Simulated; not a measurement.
Cell and atoms:

```
K Te La Ca H I
1.0
    -4.38081    0.02010    0.05505
     0.11023    0.08407   -8.79862
     0.04028   -8.85335    0.08415
K Te La Ca H I
1 2 1 2 2 2
Direct
  0.51943 0.99563 0.46470
  0.56579 0.83260 0.79043
  0.05683 0.77166 0.23682
  0.00000 0.00000 0.00000
  0.62428 0.25700 0.99388
  0.18452 0.49289 0.66101
  0.70165 0.51067 0.84857
  0.15279 0.27106 0.85598
  0.68149 0.25110 0.50243
  0.21134 0.47086 0.11133
```

**What does this file describe?**

It has the composition KCa2LaTe2H2I2. The atoms as placed leave only P1. There are 10 atoms in the cell: 1 K, 2 Ca, 1 La, 2 Te, 2 H, 2 I.

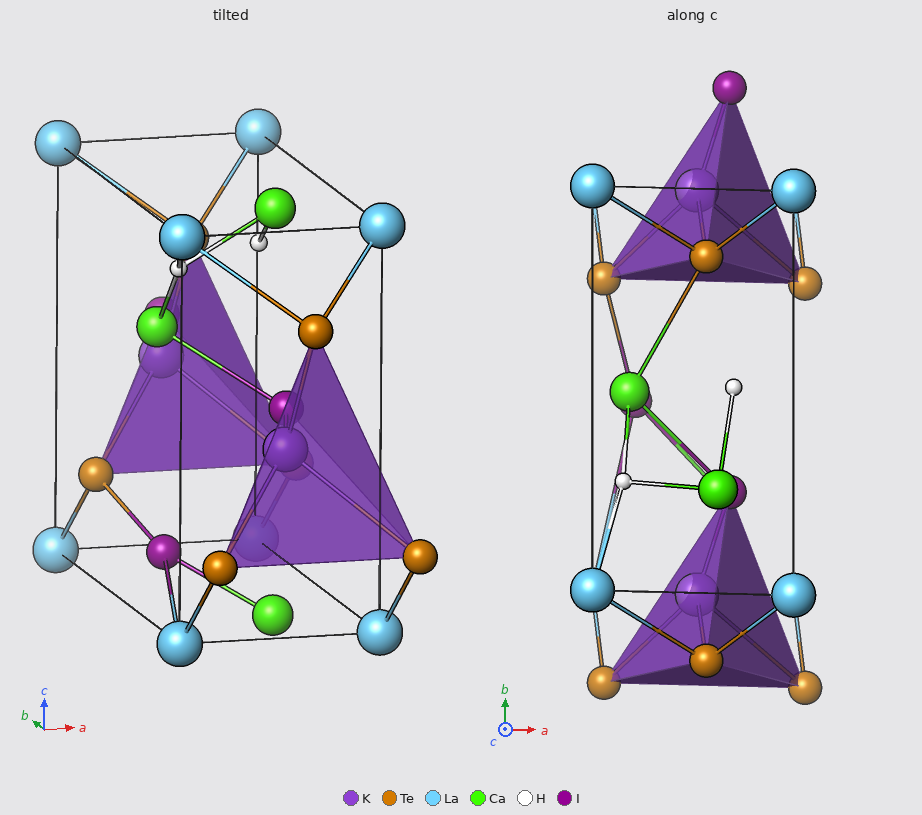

This polyhedral model is shown slightly off an axis and along the c axis. Atoms at the boundary of the cell (the run's own, in a reduced setting) (the box) are drawn once for each face, edge or corner they touch. Some neighbours outside the box are added.

Where the cell comes from: a stack of two materials, with the atoms shaken. No relaxation was applied. It was run through an electronic-structure code as a DFT input.

At this level of theory the cell isn't at rest (forces up to 8.8 eV/Å), so its distances can differ from those at equilibrium, the more so the softer the solid.

The run behind this (10 atoms in its input) took 2.1 min on 2 threads (processor not recorded). The program was a development build.
